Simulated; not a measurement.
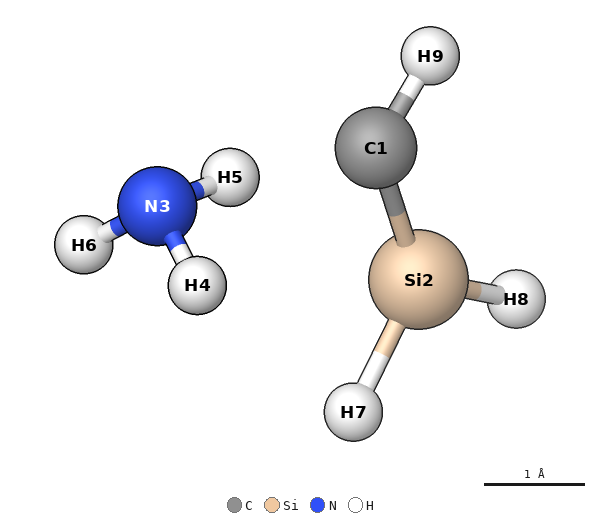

The atoms are numbered. Charge −1, singlet. Computed geometry: PBE0-D4/def2-TZVPD optimisation. No frequency run is at hand to confirm it as a minimum.

List the bonds and their lengths.

```tsv
bond	length (Å)
C1–Si2	1.709
C1–H9	1.101
Si2–H7	1.501
Si2–H8	1.522
N3–H4	1.016
N3–H5	1.044
N3–H6	1.016
```

The PBE0-D4/def2-TZVPD run behind this (9 atoms in its input) needed 3 min (wall time) on 2 threads of Arm Neoverse V1. The host was shared, so the time is rough. The program was a development build.
